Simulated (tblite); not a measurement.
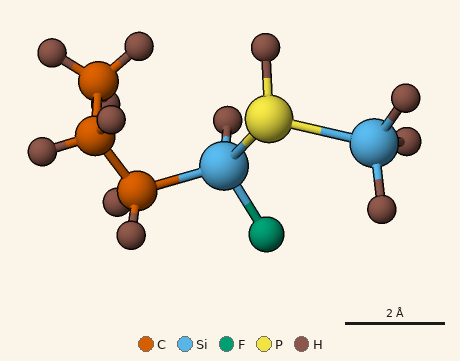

Starting structure of C3H12FPSi2 (charge +1, multiplicity 2). A ball-and-stick model, seen at a tilt.

Theory: GFN2-xTB geometry optimisation, gas phase in tblite.

```xyz
19

C    -2.4827    0.5881    0.2654
C    -1.9868   -0.7519    0.7243
C    -1.0930   -1.2895   -0.3598
Si    0.3449   -0.1634   -0.7378
F     1.3655   -1.0008   -1.7734
P     1.4981    0.4003    1.0264
Si    3.6629    0.5907    0.6158
H    -1.8069    1.4091    0.6187
H    -2.5369    0.5562   -0.8261
H    -3.4887    0.7885    0.6925
H    -2.8943   -1.4105    0.8433
H    -1.4563   -0.6980    1.7027
H    -0.8228   -2.3277   -0.1815
H    -1.7212   -1.2834   -1.2858
H    -0.1462    1.0684   -1.4064
H     1.0567    1.7077    1.5100
H     3.8783    1.2748   -0.6560
H     4.3368    1.2887    1.7241
H     4.2828   -0.7379    0.5263
```

Q: Predict the outcome.

A: The largest moves after the best rigid fit, 1.11 Å, are those of H9 and H10. Largest moves by element: H 1.11 Å, Si 0.66 Å, P 0.56 Å, F 0.34 Å, C 0.30 Å. Among the contacts that change: Si4–P6 2.182 → 2.322 Å, P6–Si7 2.212 → 2.313 Å, P6–H16 1.462 → 1.384 Å, Si4–F5 1.678 → 1.603 Å. Bond angles that change, for instance: Si4–P6–Si7 112.9° → 135.3°, C3–Si4–H15 109.7° → 126.3°, C3–Si4–P6 113.6° → 102.5°. Among other motions, groups turn about C1–C2 by about 30°. Over 147 geometry steps the energy falls by 82.5 kJ/mol. The run took 1.2 s on 1 thread of Arm Neoverse V2 (shared host).

The structure at the end:

```xyz
19

C    -2.4541    0.6156    0.5633
C    -1.6951   -0.6881    0.7403
C    -1.1976   -1.2603   -0.5895
Si    0.1892   -0.2316   -1.3730
F     1.2962   -1.1591   -2.0680
P     1.4043    0.4649    0.4785
Si    3.6492    0.5743    1.0261
H    -1.8301    1.3704    0.0852
H    -3.3341    0.4603   -0.0564
H    -2.7849    0.9996    1.5245
H    -2.3373   -1.4198    1.2316
H    -0.8288   -0.5173    1.4027
H    -0.8154   -2.2741   -0.4301
H    -2.0442   -1.3556   -1.2715
H     0.0206    0.9133   -2.2521
H     0.9060    1.7330    0.7223
H     4.1737    1.5212    0.0398
H     3.6069    1.0751    2.3976
H     4.0656   -0.8122    0.8513
```

After the run, drawn alike:

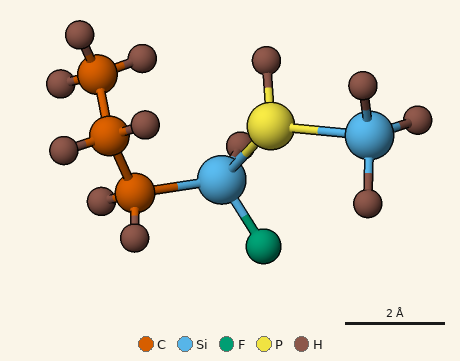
